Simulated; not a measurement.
C2H6BFSi2: several calculations on one system

**1. Relaxation**

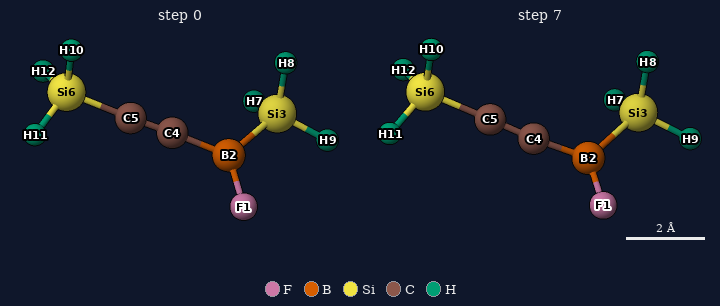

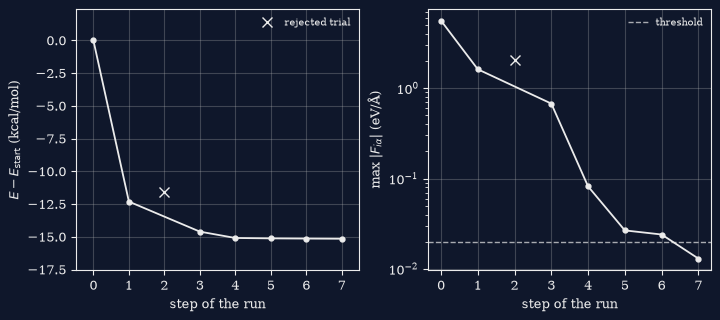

First and last geometry of a relaxation of C2H6BFSi2, with the history of the run. The picture is a ball-and-stick view, seen at a tilt.

The run was meant to prepare an end point of a later path (hydrogen shift) calculation, from a guessed geometry; whether the relaxed structure still is that end point isn't judged here.

Computed with RKS PBE/def2-SVP.

Input
```yaml
crystal:
  periodic: [false, false, false]
  atoms:
    - { symbol: F, position_ang: [-2.0491, -2.0694, 0.1872] }
    - { symbol: B, position_ang: [-1.0674, -1.1196, 0.6133] }
    - { symbol: Si, position_ang: [-0.6372, -1.0019, 2.4809] }
    - { symbol: C, position_ang: [-0.2533, -0.2303, -0.4096] }
    - { symbol: C, position_ang: [0.2544, 0.4409, -1.2241] }
    - { symbol: Si, position_ang: [1.1265, 1.5025, -2.4125] }
    - { symbol: H, position_ang: [0.8384, -1.3551, 2.6768] }
    - { symbol: H, position_ang: [-0.7921, 0.3866, 2.9633] }
    - { symbol: H, position_ang: [-1.441, -1.9178, 3.3037] }
    - { symbol: H, position_ang: [0.7034, 2.8863, -2.2273] }
    - { symbol: H, position_ang: [0.7995, 1.0297, -3.7511] }
    - { symbol: H, position_ang: [2.595, 1.3929, -2.1667] }
basis:
  gaussian: { orbitals: def2-SVP }
hamiltonian:
  xc: pbe
relax:
  f_tol: 0.02
  max_steps: 50
```

Launched with:
```bash
dft run input.yaml --threads 2 --pin off --max-ram 3072MiB --backend cpu --events-out ev --progress --plain --runs-dir out
```

What do the curves and the structures tell?

It converged. Over 6 accepted moves (7 points after the start) the energy falls by 15.1 kcal/mol. Largest force component: 5.6 eV/Å at the start, 0.013 eV/Å at the end. The line search rejected the trial step at point 2 of the run, counted from 0. The largest move after the best rigid fit is that of C4, 0.18 Å. By element the largest moves are C 0.18 Å, H 0.14 Å, B 0.08 Å, Si 0.07 Å, F 0.06 Å. Among the contacts that change: B2–Si3 1.920 → 2.045 Å, F1–B2 1.431 → 1.341 Å, C4–C5 1.171 → 1.240 Å, B2–C4 1.581 → 1.527 Å. Among the angles between lasting bonds that change: F1–B2–C4 122.3° → 119.2°, C4–C5–Si6 176.4° → 179.1°, C5–Si6–H11 107.7° → 110.0°.

**2. Relaxation**

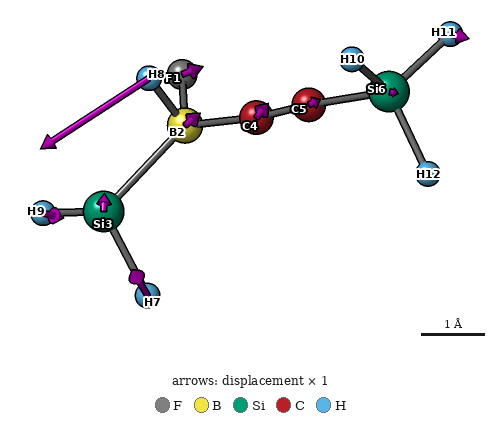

This is a relaxation of C2H6BFSi2. The starting structure is drawn; purple arrows show the displacements, at their true length. The two geometries are superimposed by the best rigid fit.

The picture is a ball-and-stick view, seen from a free direction.

The run was meant to prepare an end point of a later path (hydrogen shift) calculation, from a guessed geometry; whether the relaxed structure still is that end point isn't judged here.

Computed with RKS PBE/def2-SVP. Set-up: no spin polarisation; force threshold 0.02 eV/Å; at most 50 steps.

Q: Atoms of which element are displaced furthest, and by how much?

A: Hydrogen: up to 2.13 Å, against 0.40 Å for fluorine.

Q: What happened in the run?

A: The largest move after the best rigid fit is that of H8, 2.13 Å. By element the largest moves are H 2.13 Å, F 0.40 Å, B 0.38 Å, C 0.38 Å, Si 0.33 Å. Some distances before and after: B2–H8 1.170 → 2.905 Å, Si3–H8 2.315 → 1.510 Å, B2–Si3 1.920 → 2.045 Å, F1–B2 1.431 → 1.341 Å. New bonds form, among them: Si3–H8 (2.32 → 1.51 Å). Bonds break, among them: B2–H8 (1.17 → 2.91 Å). Bond angles that change, for instance: C4–C5–Si6 176.4° → 179.7°, F1–B2–C4 122.3° → 119.2°, B2–Si3–H7 109.1° → 111.4°. Among other motions, groups turn about B2–Si3 by about 25°. The energy falls by 3.846 eV in 20 accepted moves (22 points after the start). The largest force component goes from 5.7 to 0.0092 eV/Å. The line search rejected the trial steps at points 16, 18 of the run, counted from 0. Cost: 79 s on 2 threads of Intel(R) Xeon(R) Platinum 8259CL CPU @ 2.50GHz (Skylake/Cascade Lake) (shared host), peak memory 0.18 GiB.

**3. Path**

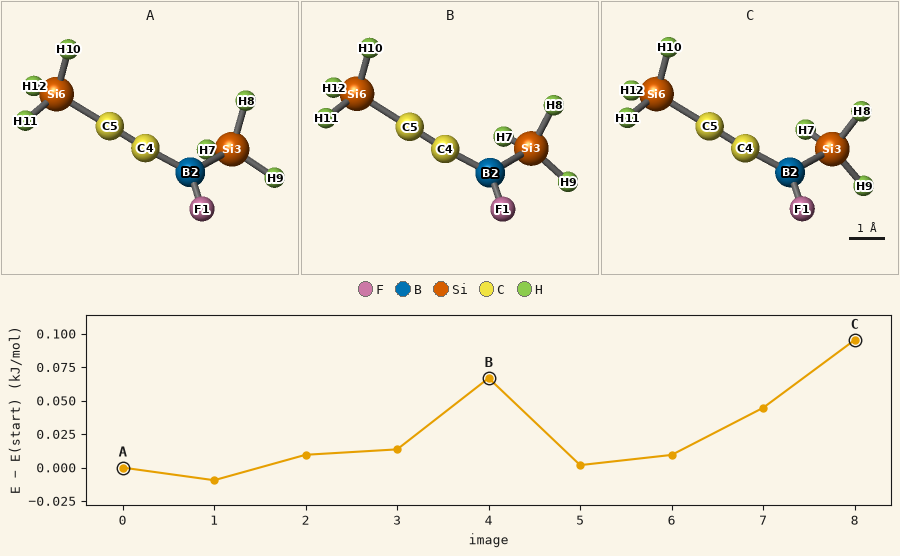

A nudged-elastic-band calculation for C2H6BFSi2. Images are numbered from 0 (start) to 8 (end). Frames A to C are images 0, 4, 8. Style: ball-and-stick. Shown from a free direction.

All numbers below come from RKS PBE/def2-SVP. Run with 7 movable images; climbing image; force threshold 0.03 eV/Å; iteration limit 56; starting path through a guess of the saddle point.

> Read off the barrier and say what moves.

No barrier shows: the energy is highest at the end, and the end lies 0.10 kJ/mol above the start. No bond forms or breaks between the ends. The band converged in 31 iterations. The largest component of the band force went from 5.9 to 0.021 eV/Å.

The run took 9.7 min on 2 threads of Intel(R) Xeon(R) Platinum 8259CL CPU @ 2.50GHz (Skylake/Cascade Lake), with other jobs on the host, peak memory 0.19 GiB.
